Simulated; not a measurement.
# C2H8O2Sn (SMILES C[CH2][Sn-]([OH])[OH2+]): what the fields show

```xyz
13

C     0.5263    1.8284   -1.5739
C     1.7607    1.4649   -0.7501
O    -0.0448   -0.7267    0.6214
O    -0.8953    1.5695    1.3005
Sn    1.3630    0.6727    1.3301
H     0.0206    2.7285   -1.1790
H     0.7616    2.0519   -2.6297
H    -0.2149    1.0105   -1.5778
H     2.4580    2.3177   -0.6815
H     2.3255    0.6503   -1.2433
H     0.0493   -0.9528   -0.3150
H    -1.0727    2.1577    0.5506
H    -1.0270    0.6392    0.9453
```

Geometry: B3LYP-D3(BJ)/def2-SVP; core potentials replace the inner electrons of Sn.

Computed with isolated molecule in a Gaussian basis; Kohn-Sham density functional theory, functional PBE0.

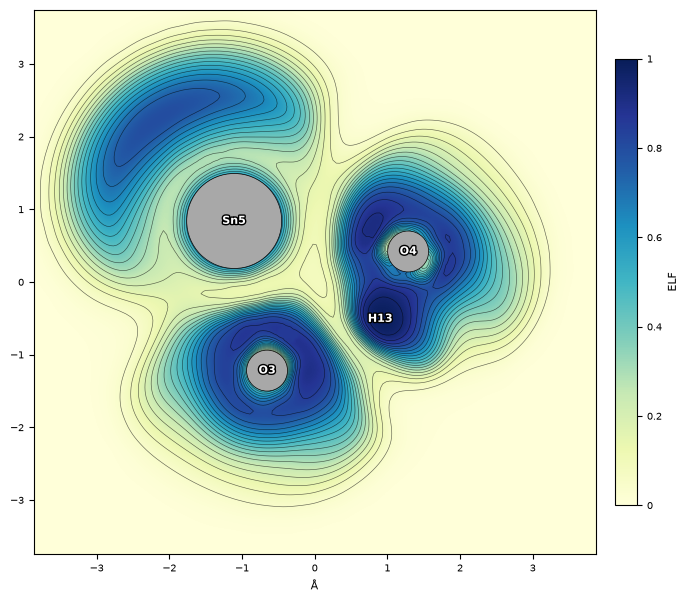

Figure 1. Electron localisation function on the plane of atoms Sn5, O4 and H13. Grey discs cover the atomic cores.

Q: Interpret the plot.

A: The section cuts through O, Sn and H sites. Sn–O (2.11 Å): the ELF peaks at about 0.85 in the valence shell of O, 0.6 Å from its nucleus, and drops to about 0.10 between the two atoms. Sn–O (2.43 Å): the ELF is about 0.10 at the midpoint. The ELF also peaks beside O3, away from the bonds: lone-pair regions.

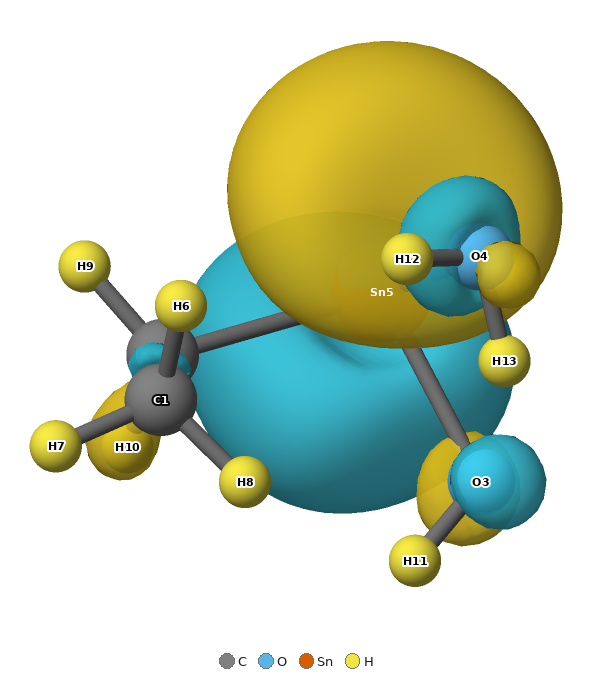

Figure 2. One frontier orbital at ±0.1 Å⁻³ᐟ² (yellow and cyan are the two phases), seen at an oblique angle.

Q: Which orbital is it: HOMO or LUMO?

A: The LUMO, at −1.30 eV. Its weight (Hirshfeld) is mainly on Sn5 (about 75 %) and O4 (about 5 %).

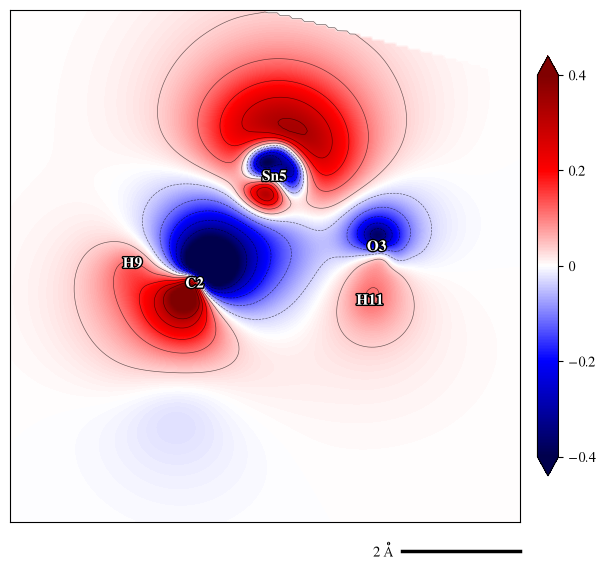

Figure 3. One frontier orbital on the plane of atoms Sn5, C2 and H9 (values in Å⁻³ᐟ²; the overall sign is arbitrary).

Q: Which orbital is it: HOMO or LUMO?

A: The HOMO, at −6.12 eV. Its weight (Hirshfeld) is mainly on Sn5 (about 55 %) and C2 (about 25 %).

Timing: the run behind this (13 atoms in its input) needed 6.3 s of wall time on 2 threads of Arm Neoverse V2. Command: `dft run input.yaml --threads 2 --pin off --max-ram 4350MiB --events-out events.jsonl --progress --plain --runs-dir runs`. The host was shared, so the time is rough. The program was a development build.
